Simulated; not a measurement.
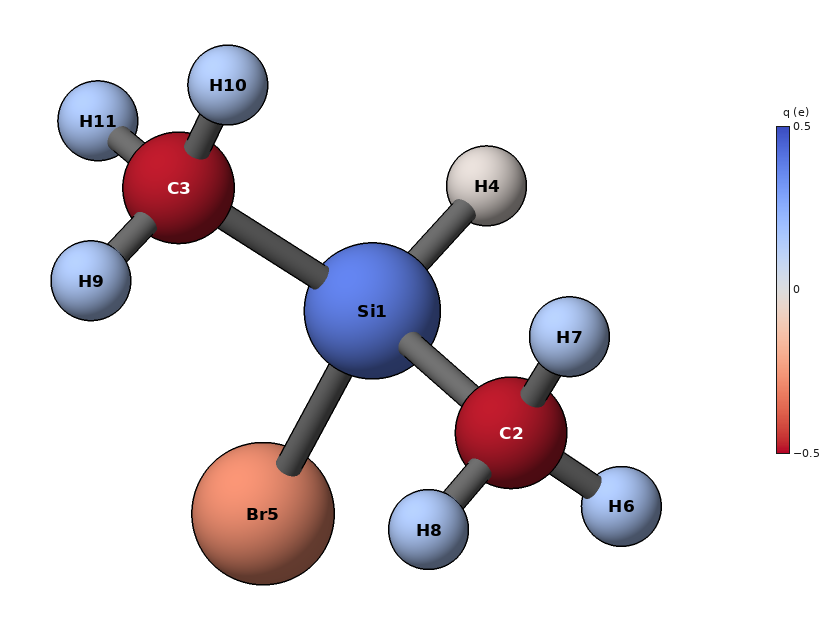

Atoms are coloured by their Mulliken charges. Computed geometry: PBE0-D4/def2-TZVP optimisation. Level of theory: RKS PBE0-D4/def2-TZVP.

Question: Which atom carries the highest charge (most positive or least negative)?

Answer: Si1 (0.38 e).

Question: And the lowest?

Answer: C2, C3 (−0.48 e).

List the Mulliken charges.

```
atom  value (e)
 Si1       0.38
  C2      −0.48
  C3      −0.48
  H4      −0.02
 Br5      −0.27
  H6       0.15
  H7       0.14
  H8       0.15
  H9       0.15
 H10       0.14
 H11       0.15
```

Mulliken values depend strongly on the basis set and can even reverse the polarity of a bond.

Timing: the PBE0-D4/def2-TZVP vibrational analysis behind this (11 atoms in its input) took 79 s of wall time on 8 threads of Arm Neoverse V2. The host was shared with other jobs. The program was a development build.
